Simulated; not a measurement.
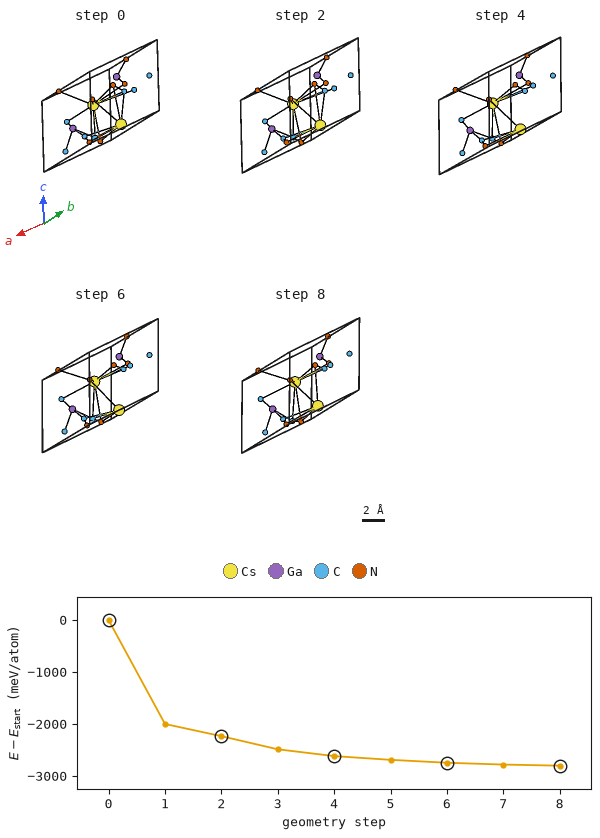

Frames of a relaxation of a crystal of CsGaC3N3 (a generated structure, set up in P1) (coarse preliminary run), marked on the history of the run. A ball-and-stick model of the cell of the calculation, reduced to other axes (origin shifted), seen from a free direction. Lengths and directions refer to the drawn axes.

The calculation used DFT PBE, scalar-relativistic, plane waves, PAW. Settings: plane-wave cutoff 420 eV; k-point mesh 4 × 4 × 4; occupations gaussian; smearing width 0.2 eV; no spin polarisation; cell and atoms relaxed; force threshold 0.025 eV/Å; at most 60 steps.

> Describe the path.

The run was cut off at its time limit before the relaxation converged, so the last structure is only a point on the way. After 8 geometry steps the energy has fallen by 2800 meV per atom. Largest force component: 210 eV/Å at the start, 1.6 eV/Å at the end. Pressure: 33.27 GPa at the start and 0.31 GPa at the end. A C atom moves most relative to the cell: 0.64 Å along [2 −1 3]. Largest moves by element: C 0.64 Å, Cs 0.51 Å, Ga 0.38 Å, N 0.27 Å. The drawn cell changes as follows: a 7.320 → 7.660 Å (+4.6 %), b 7.554 → 7.365 Å (−2.5 %), c 7.659 → 7.818 Å (+2.1 %), α 92.4° → 91.1°, β 118.4° → 121.3°; the volume changes by +0.9 %. Some distances before and after: C–N 1.892 → 1.206 Å, C–Ga 1.389 → 2.065 Å, Cs–N 3.471 → 4.129 Å, Cs–N 4.348 → 3.720 Å. New near contacts form, among them: C–N (1.89 → 1.21 Å). Among the angles between lasting bonds that change: Cs–N–C 91.3° → 71.0°, N–Ga–N 68.2° → 88.1°, Cs–C–N 106.2° → 86.7°. The space group stays P1 (No. 1). The run took 9.7 min on 1 thread of Intel(R) Xeon(R) 6975P-C (Granite Rapids), with other jobs on the host, peak memory 1 GiB. From step 0 to 2: an N atom moves most (0.21 Å), volume +4.5 %, energy −2233 meV per atom. From step 2 to 4: a Cs atom moves most (0.41 Å), volume +2.8 %, energy −383 meV per atom. From step 4 to 6: a Cs atom moves most (0.24 Å), volume −8.4 %, energy −128 meV per atom. From step 6 to 8: a Cs atom moves most (0.37 Å), volume +2.5 %, energy −56.1 meV per atom.
